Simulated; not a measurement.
## Electronic structure of BH8NSSi2 in real space

Input file:

```
crystal:
  periodic: [false, false, false]
  atoms:
    - {symbol: B, position_ang: [-0.929647, 1.152262, -0.223074]}
    - {symbol: Si, position_ang: [0.395479, 0.456469, 1.013884]}
    - {symbol: N, position_ang: [1.710644, 1.350395, 1.593713]}
    - {symbol: S, position_ang: [0.440451, 0.021308, -1.266674]}
    - {symbol: Si, position_ang: [-0.714230, -1.781890, -1.293803]}
    - {symbol: H, position_ang: [-2.016555, 0.652840, -0.288059]}
    - {symbol: H, position_ang: [-0.782544, 2.292526, -0.561610]}
    - {symbol: H, position_ang: [0.456202, -0.883891, 1.641289]}
    - {symbol: H, position_ang: [1.816048, 2.327799, 1.378827]}
    - {symbol: H, position_ang: [2.560139, 0.931773, 1.933217]}
    - {symbol: H, position_ang: [-1.822725, -1.609638, -2.262328]}
    - {symbol: H, position_ang: [-1.259672, -2.043168, 0.061267]}
    - {symbol: H, position_ang: [0.166809, -2.901483, -1.711949]}
basis:
  gaussian: {orbitals: def2-TZVPP}
hamiltonian: {xc: pbe0, dispersion: d4}
output: {orbitals: {seedname: orbitals}}
```

Launched as:

```sh
dft run in.yaml --threads 4 --pin off --events-out ev --progress --plain --max-ram 10444MiB
```

Geometry: PBE0-D4/def2-TZVP.

All numbers below come from RKS PBE0-D4/def2-TZVPP.

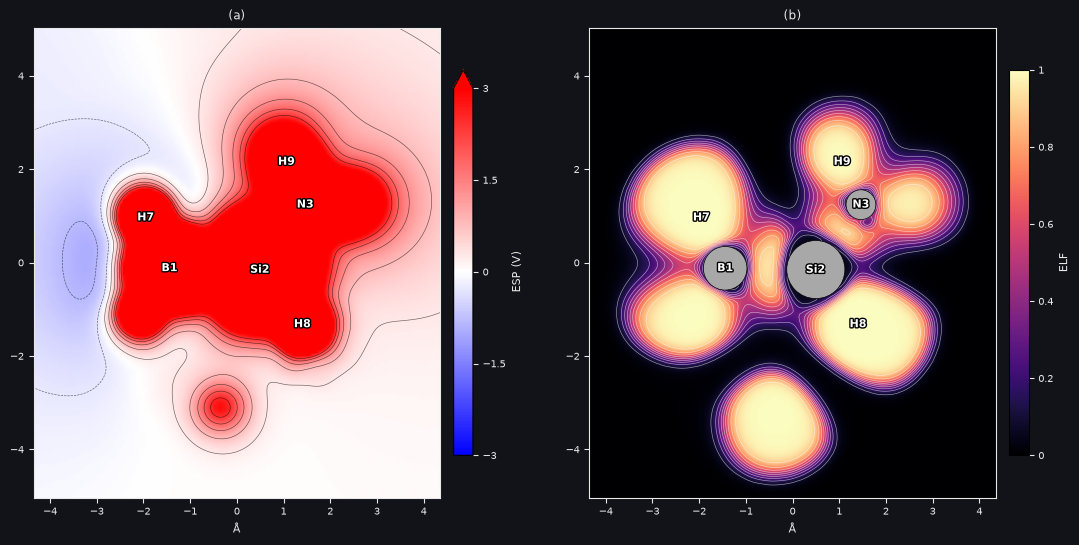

Figure 1. (a) electrostatic potential; (b) ELF on the plane of atoms B1, Si2 and H8. Grey discs cover the atomic cores in the ELF map.

What does the map show?

- The plane passes through B, Si, N and H nuclei.
- Si–N (1.69 Å): the ELF peaks at about 0.90 between the atoms (a shared but strongly polarised pair).
- Si–B (1.94 Å): the ELF peaks at about 0.95 between the atoms: localised, covalent bonding.
- N–H (1.01 Å): the ELF climbs to about 1 towards the hydrogen, as it does in any bond to H: an ordinary covalent bond to hydrogen.
- B–H (1.20 Å): the ELF climbs to about 1 towards the hydrogen; a covalent bond by its length.
- In this plane, outside the dense part of the molecule, the potential is most negative (−1.0 V) near H7.

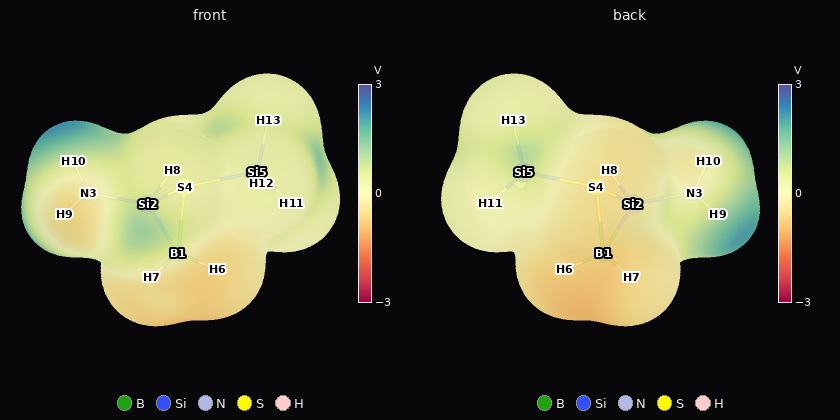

Figure 2. The electrostatic potential painted on the density surface at 0.002 e/bohr³, seen from the front and from behind; the colour scale runs from red (negative) to blue (positive).

Describe the electrostatic potential map.

The most negative region (about −1.0 V) lies over H7, the most positive (about +2.1 V) over H9 and H10.

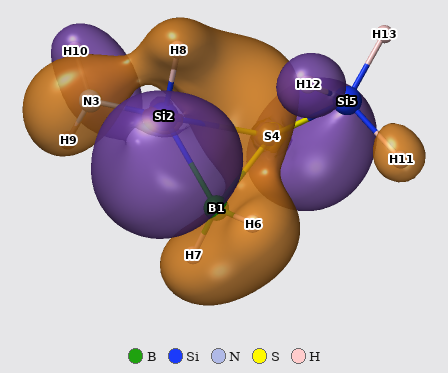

Figure 3. One frontier orbital at ±0.06 Å⁻³ᐟ² (orange and purple are the two phases), seen at a tilt.

Which orbital is it: HOMO or LUMO?

The HOMO, at −6.92 eV. Its weight (Hirshfeld) is mainly on S4 (about 30 %), Si2 (about 25 %), B1 (about 20 %) and N3 (about 10 %).

The PBE0-D4/def2-TZVPP single point behind this (13 atoms in its input) needed 3.2 s of wall time on 4 threads of Intel Xeon 6975P-C. The host was shared with other jobs. The program was a development build.
